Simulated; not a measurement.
# States layer by layer in Rh(511)

The density of states of Rh(511), projected onto the atoms of each layer (PBEsol, 22 × 10 k-points in the plane). Symbols along the top name the layers, the dashed line is the Fermi level. The brightest or darkest 1 % of values share one colour.

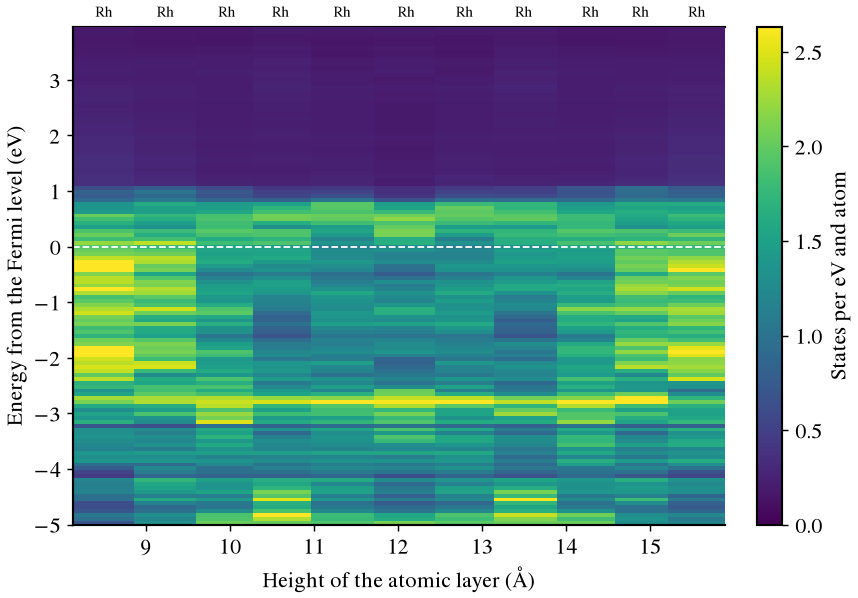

Within 1 eV of the Fermi level the lowest layer holds 1.94 states per eV and atom, the topmost 1.82 and the middle one 1.34. Near the lower face the layers keep the bulk's spacing, near the upper one they are relaxed.

Values given without a source come from calculations.

Measured cost: 2.6 min on 4 threads of Intel Xeon 6975P-C (Granite Rapids), shared host (SCF and DOS, PBEsol, Rh, 11 atoms, k-mesh 22×10×1, cutoff 420 eV).
